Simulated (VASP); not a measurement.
# A VASP study of BaTiO3 (AM05): structure first, properties next, part 3 of 6

What structure does BaTiO3 take at this level, and what are its properties? The start is a cell from a database of measured crystal structures.

VASP 6.6.1; AM05; plane waves and PAW (Ba_sv, Ti_sv, O).

So far, gap on the k-mesh (eV): step 2 (full relaxation (AM05)) 2.42. The relaxed cell has a = 5.674, c = 6.986 Å (conventional setting).

### Step 5. Bands along the symmetry lines (AM05)

The mesh alone shows little of the dispersion and can miss band extrema, so KPOINTS_OPT adds a path through the symmetry points after the self-consistent cycle.

Input file INCAR:

```
SYSTEM = BaTiO3
PREC = Accurate
ENCUT = 520
EDIFF = 1E-06
NELM = 100
ISMEAR = 0
SIGMA = 0.05
LREAL = .FALSE.
ALGO = Normal
GGA = AM
NBANDS = 35
LASPH = .TRUE.
LORBIT = 11
LWAVE = .FALSE.
LCHARG = .FALSE.
KPAR = 4
```

Input file POSCAR:

```
BaTiO3
1.0
    2.8370144333      1.6379510467      2.3287586525
   -2.8370144333      1.6379510467      2.3287586525
    0.0000000000     -3.2759020935      2.3287586525
Ba Ti O
1 1 3
Direct
    0.9967691348      0.9967691348      0.9967691348
    0.4832457375      0.4832457375      0.4832457375
    0.5100358558      0.5100358558      0.0191134162
    0.0191134162      0.5100358558      0.5100358558
    0.5100358558      0.0191134162      0.5100358558
```

Input file KPOINTS:

```
Automatic mesh
0
Gamma
6 6 6
0 0 0
```

Input file KPOINTS_OPT:

```
Line mode
16
Line-mode
Reciprocal
  0.00000000   0.00000000   0.00000000 GAMMA
  0.50000000   0.00000000   0.00000000 L

  0.50000000   0.00000000   0.00000000 L
  0.50000000   0.49647499  -0.49647499 B1

  0.50352501   0.50000000   0.49647499 B
  0.50000000   0.50000000   0.50000000 Z

  0.50000000   0.50000000   0.50000000 Z
  0.00000000   0.00000000   0.00000000 GAMMA

  0.00000000   0.00000000   0.00000000 GAMMA
  0.49823750   0.00000000  -0.49823750 X

  0.50176250   0.49823750   0.00000000 Q
  0.50000000   0.50000000   0.00000000 F

  0.50000000   0.50000000   0.00000000 F
  0.50176250   0.50176250   0.49647499 P1

  0.50176250   0.50176250   0.49647499 P1
  0.50000000   0.50000000   0.50000000 Z

  0.50000000   0.00000000   0.00000000 L
  0.50352501   0.49823750   0.49823750 P
```

Potentials, in the order of the species: Ba_sv, Ti_sv and O (PBE family, release 64).

Launch:

```console
> mpirun -np 4 vasp_std
```

The program printed:

```text
[... set-up lines as in an earlier step ...]
 entering main loop
       N       E                     dE             d eps       ncg     rms          rms(c)
DAV:   1     0.404075039146E+03    0.40408E+03   -0.19961E+04  2240   0.124E+03
DAV:   2    -0.892801794584E+01   -0.41300E+03   -0.38313E+03  2449   0.356E+02
DAV:   3    -0.487820706374E+02   -0.39854E+02   -0.39234E+02  3131   0.110E+02
DAV:   4    -0.505597228403E+02   -0.17777E+01   -0.17694E+01  3241   0.191E+01
DAV:   5    -0.505999310400E+02   -0.40208E-01   -0.40185E-01  3018   0.245E+00    0.234E+01
DAV:   6    -0.414007737119E+02    0.91992E+01   -0.27621E+01  2865   0.534E+01    0.102E+01
DAV:   7    -0.409773707959E+02    0.42340E+00   -0.64264E+00  2633   0.191E+01    0.741E+00
DAV:   8    -0.408000465263E+02    0.17732E+00   -0.75525E-01  2768   0.768E+00    0.264E+00
DAV:   9    -0.408674971275E+02   -0.67451E-01   -0.22411E-01  3218   0.314E+00    0.229E+00
DAV:  10    -0.408174833372E+02    0.50014E-01   -0.31620E-01  2501   0.506E+00    0.697E-01
DAV:  11    -0.408088854338E+02    0.85979E-02   -0.19420E-02  2819   0.118E+00    0.153E-01
DAV:  12    -0.408085161126E+02    0.36932E-03   -0.14476E-03  2889   0.303E-01    0.409E-02
DAV:  13    -0.408085686520E+02   -0.52539E-04   -0.23701E-04  2808   0.825E-02    0.327E-02
DAV:  14    -0.408085658951E+02    0.27569E-05   -0.92188E-05  3329   0.816E-02    0.222E-02
DAV:  15    -0.408085608406E+02    0.50545E-05   -0.17682E-05  2823   0.361E-02    0.200E-03
DAV:  16    -0.408085608668E+02   -0.26145E-07   -0.73384E-07  1942   0.505E-03
   1 F= -.40808561E+02 E0= -.40808561E+02  d E =-.210010E-21
 Start KPOINTS_OPT (optional k-point list driver)
k-point batch [1-32\144]
       N       E                     dE             ncg
DAV:   1     0.753659284193E+03   -0.25971E+05     2240
DAV:   2    -0.115948589555E+05   -0.12349E+05     2403
DAV:   3    -0.128457324818E+05   -0.12509E+04     3228
DAV:   4    -0.128991872728E+05   -0.53455E+02     3168
DAV:   5    -0.129003096731E+05   -0.11224E+01     2752
DAV:   6    -0.129003331639E+05   -0.23491E-01     2744
DAV:   7    -0.129003339622E+05   -0.79830E-03     2762
DAV:   8    -0.129003339949E+05   -0.32739E-04     2389
DAV:   9    -0.129003339966E+05   -0.16752E-05     2122
DAV:  10    -0.129003339967E+05   -0.87322E-07     1781
[...]
k-point batch [129-144\144]
       N       E                     dE             ncg
DAV:   1     0.253493761425E+05   -0.19422E+05     1120
DAV:   2     0.191330895680E+05   -0.62163E+04     1201
DAV:   3     0.184782344751E+05   -0.65486E+03     1659
DAV:   4     0.184486946494E+05   -0.29540E+02     1544
DAV:   5     0.184480763491E+05   -0.61830E+00     1351
DAV:   6     0.184480601508E+05   -0.16198E-01     1372
DAV:   7     0.184480595690E+05   -0.58180E-03     1397
DAV:   8     0.184480595474E+05   -0.21617E-04     1204
DAV:   9     0.184480595465E+05   -0.94256E-06     1061
```

It took 41 s on 4 MPI ranks of AMD EPYC 9R14 (Zen 4), shared host; peak memory 0.93 GiB.

From OUTCAR (step 5):

```text
   k-points           NKPTS =     32   k-points in BZ     NKDIM =     32   number of bands    NBANDS=     35

   NELECT =      40.0000    total number of electrons

 E-fermi :   3.9069

 k-point     1 :       0.0000    0.0000    0.0000
  band No.  band energies     occupation
    ...
     16       2.2389      2.00000
     17       2.5331      2.00000
     18       2.9841      2.00000
     19       3.1353      2.00000
     20       3.1353      2.00000
     21       6.0068      0.00000
     22       6.0068      0.00000
     23       6.1715      0.00000
     24       8.1139      0.00000
     25       8.1139      0.00000
    ...

  Total        0.0059309      0.0059309      0.0050632      0.0000000     -0.0000000      0.0000000
  in kB        0.1463497      0.1463497      0.1249383      0.0000000     -0.0000000      0.0000000
  external PRESSURE =       0.1392126 kB  Pullay stress =       0.0000000 kB

 POSITION                                       TOTAL-FORCE (eV/Angst)
 -----------------------------------------------------------------------------------
      0.00000     -0.00000      6.96370         0.000000     -0.000000      0.005371
      0.00000     -0.00000      3.37609         0.000000      0.000000     -0.001131
      0.00000      1.60821      2.42001         0.000000     -0.000913     -0.001413
     -1.39275     -0.80411      2.42001         0.000791      0.000457     -0.001413
      1.39275     -0.80411      2.42001        -0.000791      0.000457     -0.001413
 -----------------------------------------------------------------------------------
    total drift:                               -0.000000      0.000002     -0.000152

  FREE ENERGIE OF THE ION-ELECTRON SYSTEM (eV)
  ---------------------------------------------------
  free  energy   TOTEN  =       -40.8085608668 eV

  energy  without entropy=      -40.8085608668  energy(sigma->0) =      -40.80856087

[... 8 parts as in an earlier step ...]

[... 8 further parts left out ...]
```

This step gave:

- bands: 35
- Fermi energy: 3.907 eV
- pressure: 0.01392 GPa
- least gap on mesh and path: 2.419 eV
- least direct gap on mesh and path: 2.829 eV
- conduction bottom at k: 0.03322, 0, -0.03322
- least direct gap at k: 0.06643, 0, -0.06643

The electronic bands at the labelled points (eV, zero at the valence-band top; v1 is the highest filled band, c1 the lowest empty one):

| point | v4 | v3 | v2 | v1 | c1 | c2 | c3 | c4 |
| --- | --- | --- | --- | --- | --- | --- | --- | --- |
| Γ | -1.05 | -0.60 | -0.45 | -0.45 | 2.42 | 2.42 | 2.58 | 4.53 |
| L | -1.71 | -1.61 | -1.00 | -0.85 | 2.59 | 3.76 | 3.88 | 4.48 |
| B1 | -2.35 | -0.03 | -0.03 | 0.00 | 4.28 | 4.45 | 4.45 | 6.51 |
| jump to B | -2.35 | -0.03 | -0.03 | 0.00 | 4.28 | 4.45 | 4.45 | 6.51 |
| Z | -2.35 | -0.03 | -0.03 | 0.00 | 4.28 | 4.45 | 4.45 | 6.51 |
| Γ | -1.05 | -0.60 | -0.45 | -0.45 | 2.42 | 2.42 | 2.58 | 4.53 |
| X | -1.61 | -0.91 | -0.85 | -0.09 | 3.85 | 3.85 | 4.17 | 5.03 |
| jump to Q | -1.61 | -0.91 | -0.85 | -0.09 | 3.85 | 3.85 | 4.17 | 5.03 |
| F | -1.61 | -0.91 | -0.85 | -0.09 | 3.85 | 3.85 | 4.17 | 5.03 |
| P1 | -2.35 | -0.03 | -0.03 | 0.00 | 4.28 | 4.45 | 4.45 | 6.51 |
| Z | -2.35 | -0.03 | -0.03 | 0.00 | 4.28 | 4.45 | 4.45 | 6.51 |
| jump to L | -1.71 | -1.61 | -1.00 | -0.85 | 2.59 | 3.76 | 3.88 | 4.48 |
| P | -2.35 | -0.03 | -0.03 | 0.00 | 4.28 | 4.45 | 4.45 | 6.51 |

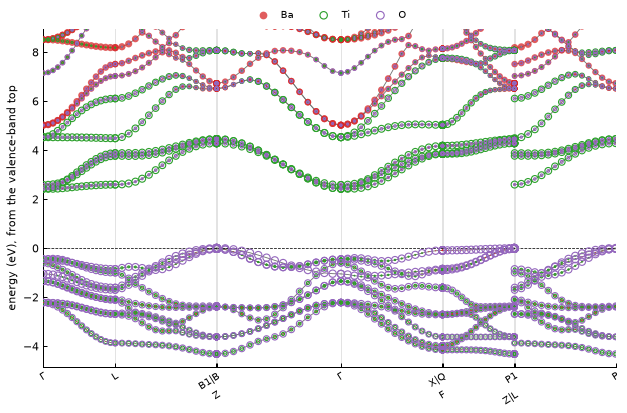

Electronic bands along the path; dots are coloured as in the legend, and their area grows with the weight.

The path finds the gap of the mesh within 0.02 eV, so the mesh comes close to both band edges.

### Step 6. Density of states (AM05)

Here the states are counted by energy and projected on the atoms. The mesh is finer than in the run before.

Changes to INCAR since step 5:

```diff
@@ -5,3 +5,3 @@
 NELM = 100
-ISMEAR = 0
+ISMEAR = -5
 SIGMA = 0.05
@@ -16 +16,2 @@
 KPAR = 4
+NEDOS = 2001
```

POSCAR is that of step 5.

Input file KPOINTS:

```
Automatic mesh
0
Gamma
8 8 8
0 0 0
```

Launch:

```console
> mpirun -np 4 vasp_std
```

The program printed:

```text
[... set-up lines as in an earlier step ...]
 entering main loop
       N       E                     dE             d eps       ncg     rms          rms(c)
DAV:   1     0.405066371330E+03    0.40507E+03   -0.19883E+04  4550   0.124E+03
DAV:   2    -0.797560791294E+01   -0.41304E+03   -0.38384E+03  4919   0.354E+02
DAV:   3    -0.487041161369E+02   -0.40729E+02   -0.40080E+02  6375   0.111E+02
DAV:   4    -0.505621098348E+02   -0.18580E+01   -0.18495E+01  6658   0.195E+01
DAV:   5    -0.505997815077E+02   -0.37672E-01   -0.37648E-01  5944   0.244E+00    0.234E+01
DAV:   6    -0.414071059638E+02    0.91927E+01   -0.27946E+01  5894   0.534E+01    0.102E+01
DAV:   7    -0.409770278591E+02    0.43008E+00   -0.63904E+00  5307   0.191E+01    0.741E+00
DAV:   8    -0.408012976915E+02    0.17573E+00   -0.76900E-01  5647   0.779E+00    0.260E+00
DAV:   9    -0.408675373276E+02   -0.66240E-01   -0.21666E-01  6485   0.306E+00    0.230E+00
DAV:  10    -0.408168452452E+02    0.50692E-01   -0.31275E-01  5026   0.504E+00    0.671E-01
DAV:  11    -0.408086301053E+02    0.82151E-02   -0.19553E-02  5799   0.120E+00    0.131E-01
DAV:  12    -0.408084083094E+02    0.22180E-03   -0.12322E-03  5769   0.270E-01    0.385E-02
DAV:  13    -0.408084596404E+02   -0.51331E-04   -0.19311E-04  5682   0.747E-02    0.296E-02
DAV:  14    -0.408084582613E+02    0.13791E-05   -0.90807E-05  6899   0.809E-02    0.233E-02
DAV:  15    -0.408084526939E+02    0.55675E-05   -0.18888E-05  5845   0.378E-02    0.186E-03
DAV:  16    -0.408084527295E+02   -0.35674E-07   -0.73805E-07  3843   0.503E-03
   1 F= -.40808453E+02 E0= -.40808453E+02  d E =0.000000E+00
```

Elapsed: 27 s, on 4 MPI ranks; peak memory 0.96 GiB; 1.7 min of CPU time.

Parts of OUTCAR (step 6):

```text
   k-points           NKPTS =     65   k-points in BZ     NKDIM =     65   number of bands    NBANDS=     35

   NELECT =      40.0000    total number of electrons

 E-fermi :   3.6163

 k-point     1 :       0.0000    0.0000    0.0000
  band No.  band energies     occupation
    ...
     16       2.2390      2.00000
     17       2.5332      2.00000
     18       2.9842      2.00000
     19       3.1354      2.00000
     20       3.1354      2.00000
     21       6.0067      0.00000
     22       6.0067      0.00000
     23       6.1714      0.00000
     24       8.1138      0.00000
     25       8.1138      0.00000
    ...

  Total        0.0052830      0.0052830      0.0051281      0.0000000     -0.0000000      0.0000000
  in kB        0.1303635      0.1303635      0.1265400      0.0000000     -0.0000000      0.0000000
  external PRESSURE =       0.1290890 kB  Pullay stress =       0.0000000 kB

 POSITION                                       TOTAL-FORCE (eV/Angst)
 -----------------------------------------------------------------------------------
      0.00000     -0.00000      6.96370        -0.000000     -0.000000      0.005435
      0.00000     -0.00000      3.37609        -0.000000      0.000000     -0.000731
      0.00000      1.60821      2.42001        -0.000000     -0.001297     -0.001568
     -1.39275     -0.80411      2.42001         0.001123      0.000648     -0.001568
      1.39275     -0.80411      2.42001        -0.001123      0.000648     -0.001568
 -----------------------------------------------------------------------------------
    total drift:                               -0.000000      0.000002     -0.000117

  FREE ENERGIE OF THE ION-ELECTRON SYSTEM (eV)
  ---------------------------------------------------
  free  energy   TOTEN  =       -40.8084527295 eV

  energy  without entropy=      -40.8084527295  energy(sigma->0) =      -40.80845273

[... 7 parts as in an earlier step ...]

[... 9 further parts left out ...]
```

This step gave:

| Item | Value |
| --- | --- |
| irreducible k points | 65 |
| Fermi energy | 3.616 eV |
| pressure | 0.01291 GPa |
| conduction bottom at k | 0, 0, 0 |
| least direct gap at k | 0, 0, 0 |
| least direct gap on the k-mesh | 2.871 eV |

The density of states has structure finer than the step of the table below, so its rows give means over 1 eV, whole bins alone (the curve runs from -12.0 to 7.07 eV). Peaks (eV: height): total -9.9: 14.0, -9.7: 10.7, -2.6: 9.16, -2.4: 9.93; O p -2.6: 4.76, -2.4: 4.87, -0.9: 5.29, -0.5: 5.12; Ti d -2.4: 1.12, 3.8: 5.35, 5.0: 1.63; Ba p -9.9: 12.1, -9.7: 9.48; Ba d -2.6: 0.280, -0.9: 0.122.

States under -12.0 eV and over 7.1 eV are left out. Table of density of states by energy, zero at the valence-band top; means over each step; 7 of 8 lines; values in states/eV/cell:

| energy (eV) | total | O p | Ti d | Ba p | Ba d | Ti p | Ti s |
| --- | --- | --- | --- | --- | --- | --- | --- |
| -11 | 0.0978 | 0.00324 | 6.3e-4 | 0.0783 | 5.2e-5 | 3.6e-5 | 4.0e-7 |
| -10 | 5.91 | 0.0919 | 0.0178 | 5.09 | 0.00251 | 0.00315 | 0.00110 |
| -9 | 6.8e-4 | 0 | 0 | 0 | 0 | 0 | 0 |
| -8 | 0 | 0 | 0 | 0 | 0 | 0 | 0 |
| -7 | 0 | 0 | 0 | 0 | 0 | 0 | 0 |
| -6 | 0 | 0 | 0 | 0 | 0 | 0 | 0 |
| -5 | 0 | 0 | 0 | 0 | 0 | 0 | 0 |
| -4 | 2.13 | 1.06 | 0.341 | 0.0124 | 0.0221 | 0.0295 | 0.107 |
| -3 | 5.15 | 2.62 | 0.733 | 0.116 | 0.101 | 0.151 | 0.0348 |
| -2 | 4.51 | 2.41 | 0.421 | 0.169 | 0.0988 | 0.0912 | 0.0253 |
| -1 | 4.95 | 3.25 | 0.156 | 0.101 | 0.0731 | 0.0348 | 0.0107 |
| 0 | 1.27 | 0.905 | 0.00992 | 0.0106 | 0.0147 | 0.00236 | 2.6e-4 |
| 1 | 0 | 0 | 0 | 0 | 0 | 0 | 0 |
| 2 | 0.0282 | 0.00226 | 0.0201 | 1.5e-5 | 7.4e-4 | 5.0e-5 | 6.7e-6 |
| 3 | 2.29 | 0.239 | 1.68 | 0.00225 | 0.0320 | 0.00370 | 0.00189 |
| 4 | 3.69 | 0.484 | 2.75 | 0.00765 | 0.0474 | 0.00421 | 0.00189 |
| 5 | 1.45 | 0.125 | 1.06 | 4.4e-4 | 0.0330 | 0.0247 | 0.0117 |
| 6 | 1.69 | 0.220 | 0.831 | 0.00242 | 0.246 | 0.0326 | 0.0142 |

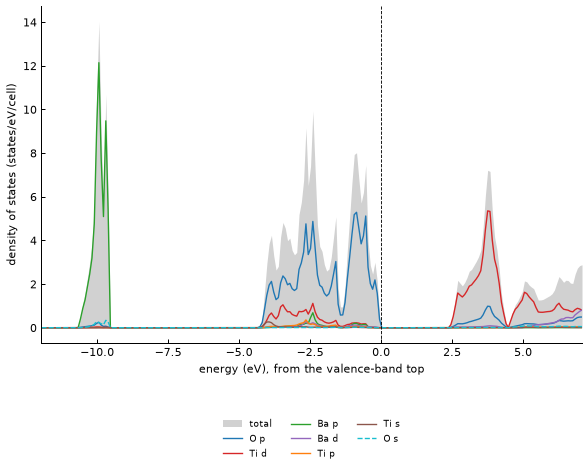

Density of states, plotted against energy.

The gap on this mesh is 2.42 eV. In the top eV of the valence band the largest shares in the PAW spheres are O p 68 %. The rest lies in smaller channels or between the spheres.

(Continued in part 4 of 6.)

[Lines on the potential files, build, host, timing and source positions are cut from VASP's logs without a mark.]

[Logs are printed without paths, hosts, clocks, repeated set-up lines and the standing remarks that a program may print on its own settings, such as how far it seeks lower states.]

[Hosts, paths, dates, database ids (printed as entryN), source tags and the programs' standing remarks are cut or masked in the printed files.]

[A measured line is paired with the nearest computed mode of its activity, which favours agreement.]

[In band tables of VASP the shares of atoms and orbitals are scaled to a sum of 1 inside the atoms' spheres.]
